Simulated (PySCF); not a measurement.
Spin–spin coupling calculation, with input and output: C3H8Si2

The run: spin–spin coupling calculation of C3H8Si2. Method and program: B97-2/MINI indirect spin-spin coupling, non-relativistic, gas phase (PySCF 2.14.0).

Some settings of this run were made unusual or wrong on purpose. The geometry comes from this level: GFN2-xTB.

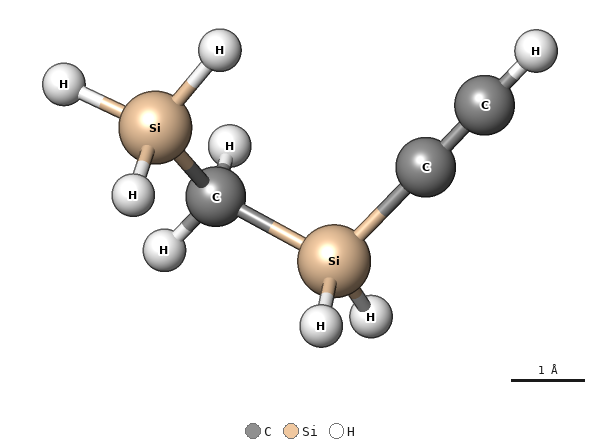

*The input geometry (ball-and-stick view, seen at a tilt).*

**Input file**
```
{"job": {"kind": "j", "xc": "B97-2", "basis": "MINI", "scf": {"aux": "def2-universal-jfit", "max_cycle": 54}}, "charge": 0, "multiplicity": 1}
C      2.323878     1.794604     0.454737
C      1.798767     0.713334     0.454197
Si     0.983184    -0.947675     0.421495
C     -0.524246    -0.838108    -0.733113
Si    -1.921650     0.310026    -0.154033
H      2.782899     2.741830     0.456808
H      1.960870    -1.921280    -0.090407
H      0.578847    -1.303887     1.787170
H     -0.187655    -0.509618    -1.717515
H     -0.929539    -1.841234    -0.872996
H     -3.024502     0.259264    -1.121113
H     -2.416231    -0.141044     1.149940
H     -1.429009     1.684274    -0.052899
```

The first line tells a small driver script what to run in PySCF; the rest is the geometry in Å.

Run on 1 CPU thread, shared host.

Command:
```bash
OMP_NUM_THREADS=1 python <driver script> task.json out
```

**The program's output**
```
final grid: 100456 points
cycle   1  E = -693.0858712917  dE =  7.398e-02  |g| = 2.881e-01  |ddm| = 5.281e+00
cycle   2  E = -693.0776757240  dE =  8.196e-03  |g| = 3.500e-01  |ddm| = 1.138e+00
cycle   3  E = -693.1148745827  dE = -3.720e-02  |g| = 1.026e-01  |ddm| = 6.180e-01
cycle   4  E = -693.1178551760  dE = -2.981e-03  |g| = 3.431e-02  |ddm| = 1.589e-01
cycle   5  E = -693.1182252237  dE = -3.700e-04  |g| = 2.863e-03  |ddm| = 5.444e-02
cycle   6  E = -693.1182286909  dE = -3.467e-06  |g| = 3.503e-04  |ddm| = 7.281e-03
cycle   7  E = -693.1182287615  dE = -7.055e-08  |g| = 2.309e-05  |ddm| = 1.124e-03
cycle   8  E = -693.1182287618  dE = -2.875e-10  |g| = 5.064e-06  |ddm| = 7.181e-05
converged SCF energy = -693.1182287618

Indirect spin-spin couplings (Hz)
  i      j    bonds     total        FC       PSO       DSO        SD
  0 C    1 C    1     75.298    70.179     4.991     0.129         -
  0 C    2 Si   2     -2.837    -2.665    -0.097     0.071    -0.146
  0 C    3 C    3      1.298     1.444    -0.105    -0.041         -
  0 C    5 H    1    125.396   125.787    -1.183     0.793         -
  0 C    6 H    3      2.701     2.975     0.017    -0.291         -
  0 C    7 H    3      2.755     3.026     0.024    -0.294         -
  0 C    8 H    4     -0.316    -0.128    -0.107    -0.081         -
  0 C   11 H    5     -0.168     0.011    -0.046    -0.133         -
  1 C    2 Si   1    -51.296   -53.100     2.335    -0.105    -0.426
  1 C    3 C    2      1.171     1.078     0.076     0.017         -
  1 C    4 Si   3     -0.347    -0.327    -0.018    -0.011     0.009
  1 C    5 H    2      9.301     6.850     3.525    -1.073         -
  1 C    6 H    2     -0.790    -0.913     0.212    -0.089         -
  1 C    7 H    2     -0.840    -0.957     0.210    -0.093         -
  1 C    8 H    3      0.800     0.515     0.170     0.115         -
  1 C    9 H    3      5.245     5.392     0.174    -0.322         -
  1 C   10 H    4     -0.345    -0.226     0.076    -0.194         -
  1 C   12 H    4      0.197    -0.081     0.041     0.237         -
  2 Si   3 C    1    -27.059   -27.869     1.962    -0.090    -1.062
  2 Si   4 Si   2     -5.976    -6.066     0.182    -0.004    -0.088
  2 Si   5 H    3     -1.383    -1.692     0.068     0.269    -0.028
  2 Si   6 H    1   -128.257  -128.905     1.174    -0.344    -0.181
  2 Si   7 H    1   -131.315  -131.945     1.186    -0.357    -0.199
  2 Si   8 H    2      6.811     6.568     0.228     0.056    -0.040
  2 Si   9 H    2      5.695     5.501     0.192     0.061    -0.059
  2 Si  10 H    3     -8.437    -8.617    -0.038     0.239    -0.021
  2 Si  11 H    3     -0.838    -0.887     0.014    -0.003     0.038
  2 Si  12 H    3     -0.600    -0.675     0.027     0.015     0.032
  3 C    4 Si   1    -23.866   -24.365     1.731    -0.079    -1.153
  3 C    5 H    4     -0.711    -0.523    -0.000    -0.188         -
  3 C    6 H    2      0.738     0.820     0.077    -0.158         -
  3 C    7 H    2      2.243     2.362     0.034    -0.153         -
  3 C    8 H    1     65.108    64.145    -0.101     1.064         -
  3 C    9 H    1     64.026    63.059    -0.089     1.055         -
  3 C   10 H    2     -0.049     0.005     0.105    -0.160         -
  3 C   11 H    2      1.136     1.224     0.059    -0.147         -
  3 C   12 H    2      0.776     0.863     0.058    -0.145         -
  4 Si   6 H    3     -7.229    -7.431    -0.026     0.249    -0.021
  4 Si   7 H    3     -0.911    -0.973     0.026     0.002     0.034
  4 Si   8 H    2      6.414     6.133     0.243     0.087    -0.049
  4 Si   9 H    2      6.477     6.181     0.248     0.094    -0.047
  4 Si  10 H    1   -117.211  -118.058     1.260    -0.269    -0.144
  4 Si  11 H    1   -119.538  -120.360     1.267    -0.284    -0.160
  4 Si  12 H    1   -122.973  -123.793     1.282    -0.293    -0.169
  5 H    6 H    4     -2.048    -1.053     0.087    -1.083         -
  5 H    7 H    4     -2.030    -1.032     0.089    -1.086         -
  5 H    8 H    5     -0.443     0.060     0.007    -0.511         -
  5 H    9 H    5     -0.871     0.062     0.135    -1.068         -
  5 H   10 H    6     -0.619    -0.018     0.052    -0.653         -
  5 H   11 H    6     -0.546    -0.005     0.040    -0.581         -
  6 H    7 H    2     -1.136     0.448     0.075    -1.660         -
  6 H    8 H    3      0.571     0.772     0.033    -0.234         -
  6 H    9 H    3      0.873     0.965     0.021    -0.113         -
  6 H   10 H    4      1.121     2.048     0.138    -1.065         -
  6 H   11 H    4     -1.203    -0.270     0.119    -1.052         -
  6 H   12 H    4     -1.372    -0.355     0.137    -1.155         -
  7 H    8 H    3      5.324     7.194     0.290    -2.160         -
  7 H    9 H    3     -0.441    -0.085     0.063    -0.419         -
  7 H   10 H    4     -1.263    -0.293     0.112    -1.081         -
  7 H   11 H    4      0.775    -0.042    -0.108     0.925         -
  7 H   12 H    4     -0.341    -0.044     0.034    -0.331         -
  8 H    9 H    2     -8.558    -7.887     0.706    -1.377         -
  8 H   10 H    3      0.870     1.057     0.018    -0.205         -
  8 H   11 H    3      5.541     7.434     0.276    -2.170         -
  8 H   12 H    3      0.500     0.697     0.006    -0.203         -
  9 H   10 H    3      1.160     1.308     0.013    -0.161         -
  9 H   11 H    3      0.240     0.503     0.031    -0.295         -
  9 H   12 H    3      5.551     7.452     0.269    -2.170         -
 10 H   11 H    2     -4.166    -2.541     0.073    -1.697         -
 10 H   12 H    2     -4.033    -2.379     0.065    -1.719         -
 11 H   12 H    2     -4.166    -2.514     0.063    -1.715         -
```

**What the run reported**

- outcome: converged
- total energy: −693.118229 hartree
- HOMO: −10.01 eV
- LUMO: −1.04 eV
- dipole moment: 1.00 D
- wall time: 3.3 s
- peak memory: 0.33 GiB

**What went wrong**

Some settings of this run were drawn to be unusual or wrong. It converged; results that depend on the unusual settings are not reference values.

Hardware: one thread of Arm Neoverse V2. The machine was shared with other jobs.
